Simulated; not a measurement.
# BNH6Cl2O: geometry relaxation (part 1 of 2)

- system: BNH6Cl2O
- method: RKS PBE0/def2-SVP

The input holds or restrains some coordinates. It belongs to a series of runs on one base structure; here: pulled along the bonds that form and break, towards end A. Figures and captions count atoms from 1; the log counts them from 0 in places.

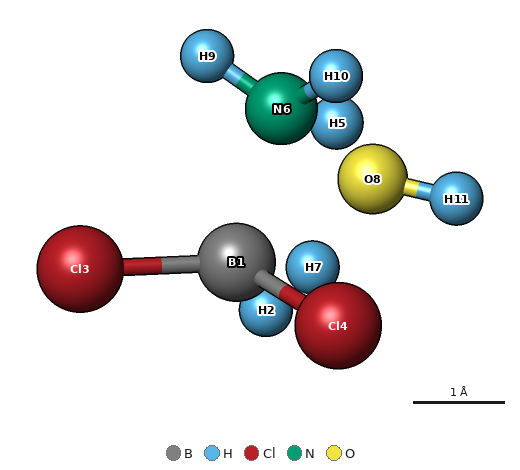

Fig. 1: The input geometry (ball-and-stick view, seen at a tilt; atoms are numbered from 1 in the order of the input). Bond lengths as drawn: B–Cl 1.75 to 1.76 Å, H–N 1.01 Å and H–O 0.96 Å.

### Input file
```yaml
crystal:
  periodic: [false, false, false]
  atoms:
    - { symbol: B, position_ang: [-0.0215, -1.1988, -0.3399] }
    - { symbol: H, position_ang: [1.3012, -0.5083, -0.085] }
    - { symbol: Cl, position_ang: [-0.0687, -1.8998, -1.9479] }
    - { symbol: Cl, position_ang: [-0.4172, -2.1889, 1.0547] }
    - { symbol: H, position_ang: [-0.1175, 1.1753, 0.1852] }
    - { symbol: "N", position_ang: [-1.0176, 0.3019, -0.2859] }
    - { symbol: H, position_ang: [1.4222, 0.421, 0.2186] }
    - { symbol: O, position_ang: [1.0292, 1.583, 0.5762] }
    - { symbol: H, position_ang: [-1.3044, 0.5517, -1.2217] }
    - { symbol: H, position_ang: [-1.8255, 0.1901, 0.3096] }
    - { symbol: H, position_ang: [1.0197, 1.5726, 1.5361] }
basis:
  gaussian: { orbitals: def2-SVP }
hamiltonian:
  xc: pbe0
relax:
  f_tol: 0.15
  max_steps: 25
  restrain:
    - { distance: [0, 5], at: 2.85, k: 30.0 }
    - { distance: [4, 7], at: 2.27, k: 30.0 }
    - { distance: [6, 1], at: 1.92, k: 30.0 }
    - { distance: [0, 1], at: 1.15, k: 30.0 }
    - { distance: [4, 5], at: 1.02, k: 30.0 }
    - { distance: [6, 7], at: 0.97, k: 30.0 }
```

Launch command:
```bash
dft run input.yaml --threads 2 --pin off --max-ram 3072MiB --backend cpu --events-out ev --progress --plain --runs-dir out
```

### The program's output
```
The last accepted step is kept in [file] (removed where the run ends without a failure and the disk answers)
Engine: dft, aarch64-unknown-linux-gnu
Functional definition: PBE0
  parameter a = 0.25
  parameter kappa = 0.804
  parameter beta = 0.06672455060314922
  exchange = (1 - a)*pbe_x(kappa = kappa, mu = beta*pi^2/3) + a*exact_x
  correlation = pbe_c(beta = beta)
1146 factors; integrals over basis functions are off by at most 4.2e-4 eV
mean field evaluation 1: about -29327.9326 eV, gradient 5.5e1 eV
mean field evaluation 2: about -29321.2738 eV, gradient 7.9e1 eV
mean field evaluation 4: about -29333.5253 eV, gradient 4.2e0 eV
mean field evaluation 8: about -29333.6018 eV, gradient 1.3e-1 eV
mean field evaluation 16: about -29333.6019 eV, gradient 1.7e-5 eV
mean field -29333.60189302 eV, -1077.9899865391 hartree, gradient 1.7e-5 eV, S^2 0.000000; 0 other end points of the search recorded, 0 dependent functions left out
the calculation of the forces begins
reference -29333.60191691 eV, -1077.9899874168 hartree; 30, 30 occupied and 78, 78 virtual orbitals, 1146 factors
relax step   1: F+E_penalty+E_count = -29333.60189302 eV  Δ(F+E_penalty+E_count) = +0.000e0 eV  max|allowed force component| = 3.833e0 eV/Å  E_restraint = 49.27564075 eV  max|allowed force component, restraints' pulls added| = 3.685e1 eV/Å  Δτ_max = 0.0000 Å  (27 SCF iters, accepted)
  distance B 0 - N 5 = 1.8020 Å
  distance H 4 - O 7 = 1.2783 Å
  distance H 6 - H 1 = 0.9851 Å
  distance B 0 - H 1 = 1.5137 Å
  distance H 4 - N 5 = 1.3398 Å
  distance H 6 - O 7 = 1.2777 Å
these checks for a lower state are left out or cut short: starts, cluster_reference, orbital_swaps, neighbouring_geometries, increment
1146 factors; integrals over basis functions are off by at most 1.5e-3 eV
mean field -29334.20422174 eV, -1078.0121217113 hartree, gradient 1.1e-5 eV, S^2 0.000000; 0 other end points of the search recorded, 0 dependent functions left out
[... from here on the field's lines of each further geometry are left out, up to the last ...]
relax step   2: F+E_penalty+E_count = -29334.20422174 eV  Δ(F+E_penalty+E_count) = -6.023e-1 eV  max|allowed force component| = 3.581e0 eV/Å  E_restraint = 21.56699424 eV  max|allowed force component, restraints' pulls added| = 2.354e1 eV/Å  Δτ_max = 0.1949 Å  (35 SCF iters, accepted)
relax step   3: F+E_penalty+E_count = -29334.09586536 eV  Δ(F+E_penalty+E_count) = +1.084e-1 eV  max|allowed force component| = 3.307e0 eV/Å  E_restraint = 5.33924500 eV  max|allowed force component, restraints' pulls added| = 1.053e1 eV/Å  Δτ_max = 0.1930 Å  (35 SCF iters, accepted)
relax step   4: F+E_penalty+E_count = -29333.95917781 eV  Δ(F+E_penalty+E_count) = +1.367e-1 eV  max|allowed force component| = 1.625e0 eV/Å  E_restraint = 0.46976487 eV  max|allowed force component, restraints' pulls added| = 3.248e0 eV/Å  Δτ_max = 0.1910 Å  (29 SCF iters, accepted)
relax step   5: F+E_penalty+E_count = -29333.93811095 eV  Δ(F+E_penalty+E_count) = +2.107e-2 eV  max|allowed force component| = 1.123e0 eV/Å  E_restraint = 0.01867432 eV  max|allowed force component, restraints' pulls added| = 1.024e0 eV/Å  Δτ_max = 0.1943 Å  (29 SCF iters, accepted)
relax step   6: F+E_penalty+E_count = -29333.92314380 eV  Δ(F+E_penalty+E_count) = +1.497e-2 eV  max|allowed force component| = 2.727e0 eV/Å  E_restraint = 0.07497028 eV  max|allowed force component, restraints' pulls added| = 3.882e0 eV/Å  Δτ_max = 0.1949 Å  (35 SCF iters, rejected (line search))
relax step   7: F+E_penalty+E_count = -29334.04996069 eV  Δ(F+E_penalty+E_count) = -1.118e-1 eV  max|allowed force component| = 7.905e-1 eV/Å  E_restraint = 0.01631820 eV  max|allowed force component, restraints' pulls added| = 7.821e-1 eV/Å  Δτ_max = 0.0960 Å  (28 SCF iters, accepted)
relax step   8: F+E_penalty+E_count = -29334.09652245 eV  Δ(F+E_penalty+E_count) = -4.656e-2 eV  max|allowed force component| = 7.387e-1 eV/Å  E_restraint = 0.01144126 eV  max|allowed force component, restraints' pulls added| = 2.804e-1 eV/Å  Δτ_max = 0.1000 Å  (30 SCF iters, accepted)
relax step   9: F+E_penalty+E_count = -29334.13492010 eV  Δ(F+E_penalty+E_count) = -3.840e-2 eV  max|allowed force component| = 6.421e-1 eV/Å  E_restraint = 0.00777280 eV  max|allowed force component, restraints' pulls added| = 4.996e-1 eV/Å  Δτ_max = 0.1499 Å  (29 SCF iters, accepted)
relax step  10: F+E_penalty+E_count = -29334.14065371 eV  Δ(F+E_penalty+E_count) = -5.734e-3 eV  max|allowed force component| = 6.306e-1 eV/Å  E_restraint = 0.00716557 eV  max|allowed force component, restraints' pulls added| = 3.978e-1 eV/Å  Δτ_max = 0.0285 Å  (31 SCF iters, accepted)
relax step  11: F+E_penalty+E_count = -29334.15761810 eV  Δ(F+E_penalty+E_count) = -1.696e-2 eV  max|allowed force component| = 6.106e-1 eV/Å  E_restraint = 0.00739542 eV  max|allowed force component, restraints' pulls added| = 1.170e-1 eV/Å  Δτ_max = 0.1262 Å  (30 SCF iters, accepted)
relax step  12: F+E_penalty+E_count = -29334.16242361 eV  Δ(F+E_penalty+E_count) = -4.806e-3 eV  max|allowed force component| = 5.567e-1 eV/Å  E_restraint = 0.04381586 eV  max|allowed force component, restraints' pulls added| = 8.779e-1 eV/Å  Δτ_max = 0.1951 Å  (29 SCF iters, rejected (line search))
relax step  13: F+E_penalty+E_count = -29334.16499831 eV  Δ(F+E_penalty+E_count) = -7.380e-3 eV  max|allowed force component| = 5.020e-1 eV/Å  E_restraint = 0.00981458 eV  max|allowed force component, restraints' pulls added| = 2.496e-1 eV/Å  Δτ_max = 0.0952 Å  (30 SCF iters, accepted)
relax step  14: F+E_penalty+E_count = -29334.16458972 eV  Δ(F+E_penalty+E_count) = +4.086e-4 eV  max|allowed force component| = 7.370e-1 eV/Å  E_restraint = 0.01214825 eV  max|allowed force component, restraints' pulls added| = 3.378e-1 eV/Å  Δτ_max = 0.0975 Å  (30 SCF iters, rejected (line search))
relax step  15: F+E_penalty+E_count = -29334.16880127 eV  Δ(F+E_penalty+E_count) = -3.803e-3 eV  max|allowed force component| = 5.390e-1 eV/Å  E_restraint = 0.00915079 eV  max|allowed force component, restraints' pulls added| = 1.920e-1 eV/Å  Δτ_max = 0.0487 Å  (30 SCF iters, accepted)
relax step  16: F+E_penalty+E_count = -29334.17189238 eV  Δ(F+E_penalty+E_count) = -3.091e-3 eV  max|allowed force component| = 5.866e-1 eV/Å  E_restraint = 0.00861268 eV  max|allowed force component, restraints' pulls added| = 1.264e-1 eV/Å  Δτ_max = 0.0491 Å  (30 SCF iters, accepted)
relax step  17: F+E_penalty+E_count = -29334.17667673 eV  Δ(F+E_penalty+E_count) = -4.784e-3 eV  max|allowed force component| = 5.734e-1 eV/Å  E_restraint = 0.00893131 eV  max|allowed force component, restraints' pulls added| = 9.025e-2 eV/Å  Δτ_max = 0.0747 Å  (30 SCF iters, accepted)
relax step  18: F+E_penalty+E_count = -29334.18278391 eV  Δ(F+E_penalty+E_count) = -6.107e-3 eV  max|allowed force component| = 6.403e-1 eV/Å  E_restraint = 0.00990495 eV  max|allowed force component, restraints' pulls added| = 1.669e-1 eV/Å  Δτ_max = 0.1121 Å  (30 SCF iters, accepted)
relax step  19: F+E_penalty+E_count = -29334.18455116 eV  Δ(F+E_penalty+E_count) = -1.767e-3 eV  max|allowed force component| = 6.205e-1 eV/Å  E_restraint = 0.00943613 eV  max|allowed force component, restraints' pulls added| = 2.324e-1 eV/Å  Δτ_max = 0.1030 Å  (30 SCF iters, accepted)
relax step  20: F+E_penalty+E_count = -29334.18620732 eV  Δ(F+E_penalty+E_count) = -1.656e-3 eV  max|allowed force component| = 7.363e-1 eV/Å  E_restraint = 0.00898778 eV  max|allowed force component, restraints' pulls added| = 2.322e-1 eV/Å  Δτ_max = 0.0725 Å  (30 SCF iters, accepted)
the calculation of the forces begins
reference -29334.19080510 eV, -1078.0116286587 hartree; 30, 30 occupied and 78, 78 virtual orbitals, 1148 factors
relax step  21: F+E_penalty+E_count = -29334.19078102 eV  Δ(F+E_penalty+E_count) = -4.574e-3 eV  max|allowed force component| = 5.273e-1 eV/Å  E_restraint = 0.00900892 eV  max|allowed force component, restraints' pulls added| = 2.062e-2 eV/Å  Δτ_max = 0.0361 Å  (29 SCF iters, accepted)
  distance B 0 - N 5 = 2.8470 Å
  distance H 4 - O 7 = 2.2668 Å
  distance H 6 - H 1 = 1.9240 Å
  distance B 0 - H 1 = 1.1735 Å
  distance H 4 - N 5 = 1.0189 Å
  distance H 6 - O 7 = 0.9665 Å
1148 factors; integrals over basis functions are off by at most 6.9e-4 eV
mean field evaluation 160: about -29334.1472 eV, gradient 1.9e-1 eV
```

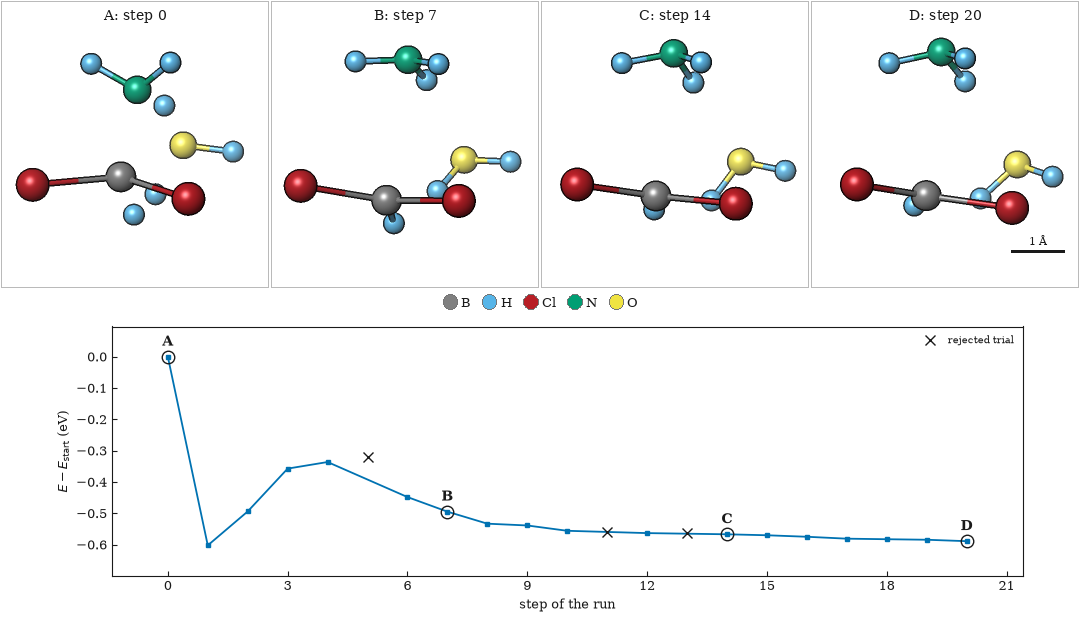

Fig. 2: Frames of the restrained relaxation (ball-and-stick view, seen at a tilt) above the curves, on which the letters mark them (the first geometry is step 0 here and step 1 in the log).

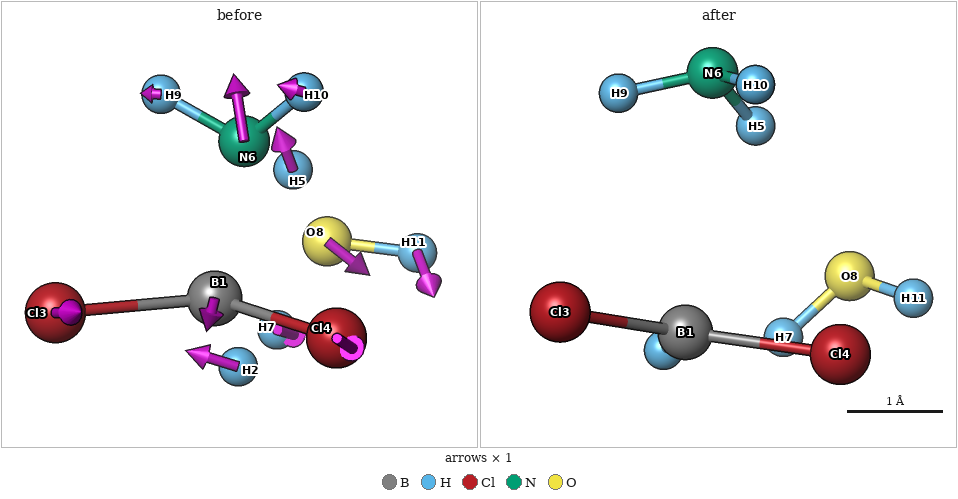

Fig. 3: Before (left) and after (right) the restrained relaxation, at one scale (ball-and-stick view, seen at a tilt). The pink arrows give the displacements, at true length. The largest move after the best rigid fit is that of N6, 0.76 Å. Largest moves by element: N 0.76 Å, H 0.74 Å, Cl 0.69 Å, O 0.59 Å, B 0.38 Å. Distances before and after: B1–H2 1.514 → 1.173 Å, H5–N6 1.340 → 1.019 Å, H7–O8 1.278 → 0.967 Å, B1–Cl3 1.755 → 1.745 Å. New bonds form: B1–H2 (1.51 → 1.17 Å), H5–N6 (1.34 → 1.02 Å), H7–O8 (1.28 → 0.97 Å). After 20 geometry steps the energy has fallen by 0.589 eV. The largest force component goes from 3.8 to 0.53 eV/Å. The line search rejected the trial steps at points 5, 11, 13 (counted from 0) and went back. (Atoms are counted from 1 in the order of the input.)

```
mean field -29334.19078102 eV, -1078.0116277739 hartree, gradient 8.7e-6 eV, S^2 0.000000; 1 other end points of the search recorded, 0 dependent functions left out
the calculation of the forces begins
reference -29334.19080510 eV, -1078.0116286587 hartree; 30, 30 occupied and 78, 78 virtual orbitals, 1148 factors
Total energy: -29334.19080510 eV, -1078.0116286587 hartree
Atom 0 at     0.337739    -1.336338    -0.378677 Å, force    -0.527282    -0.413232     0.188349 eV/Å
Atom 1 at     1.149749    -0.541211    -0.671074 Å, force     0.433579     0.379455    -0.243370 eV/Å
Atom 2 at    -0.400875    -2.316683    -1.618417 Å, force    -0.000902    -0.004677    -0.011211 eV/Å
Atom 3 at     0.093170    -1.739963     1.312754 Å, force     0.006316     0.005829    -0.002612 eV/Å
Atom 4 at    -0.654714     1.179040    -0.030120 Å, force     0.064440     0.009197     0.032599 eV/Å
Atom 5 at    -1.496679     0.837996    -0.491524 Å, force     0.077123    -0.047339     0.015234 eV/Å
Atom 6 at     1.787201     0.890160     0.445435 Å, force    -0.014588     0.168027     0.131801 eV/Å
Atom 7 at     1.318390     1.489141     1.041745 Å, force    -0.031156    -0.098741    -0.113924 eV/Å
Atom 8 at    -1.303613     0.529363    -1.437752 Å, force     0.000659     0.003306    -0.006281 eV/Å
Atom 9 at    -1.931439     0.093395     0.041840 Å, force    -0.006127    -0.004098     0.004304 eV/Å
Atom 10 at     1.100971     0.914900     1.785790 Å, force    -0.002063     0.002271     0.005111 eV/Å
Dipole moment:     0.220121    -0.361347     0.034909 e Å
```

### Trajectory as extended XYZ (Å, eV, eV/Å), 19 of the 21 frames kept, from step=1 to step=21
```
11
Properties=species:S:1:pos:R:3:forces:R:3 step=1 energy=-29333.60189
B    -0.0215   -1.1988   -0.3399   -0.2952   3.8328   0.4580
H     1.3012   -0.5083   -0.0850   -1.0280  -1.6380  -0.6212
Cl   -0.0687   -1.8998   -1.9479    0.1919  -0.2569  -0.5738
Cl   -0.4172   -2.1889    1.0547   -0.0188  -0.4283   0.6163
H    -0.1175    1.1753    0.1852   -0.2809  -0.8663  -0.2097
N    -1.0176    0.3019   -0.2859    3.0190  -0.9810   0.5427
H     1.4222    0.4210    0.2186   -1.0008   1.9952   0.7661
O     1.0292    1.5830    0.5762   -0.0311  -1.4403  -1.1141
H    -1.3044    0.5517   -1.2217   -0.2412   0.0422  -0.3721
H    -1.8255    0.1901    0.3096   -0.3681  -0.1496   0.1681
H     1.0197    1.5726    1.5361    0.0531  -0.1096   0.3397
11
Properties=species:S:1:pos:R:3:forces:R:3 step=2 energy=-29334.20422
B     0.1095   -1.2945   -0.3341    0.6838   2.9875   0.4031
H     1.2462   -0.6857   -0.1439   -0.9836  -0.8389  -0.2926
Cl   -0.0666   -1.9081   -1.9606   -0.2019  -0.4076  -0.7160
Cl   -0.4184   -2.1998    1.0662   -0.3391  -0.5610   0.6231
H    -0.2567    1.1240    0.1332   -2.0333  -1.0472  -0.9233
N    -1.0699    0.4361   -0.2714    3.5806  -0.7793   0.7778
H     1.4317    0.5887    0.2759   -0.8214   3.3076   1.4281
O     1.1580    1.6138    0.6041    0.8441  -2.8442  -1.7167
H    -1.3168    0.5597   -1.2337   -0.3164   0.3736  -0.5815
H    -1.8432    0.1933    0.3148   -0.6068   0.1096   0.4286
H     1.0263    1.5723    1.5497    0.1940  -0.2999   0.5694
```

The PBE0/def2-SVP relaxation behind this (11 atoms in its input) needed 58 s (wall time) on 2 threads of Arm Neoverse V2, with a peak memory of 0.24 GiB. The host was shared, and the program was a development build.
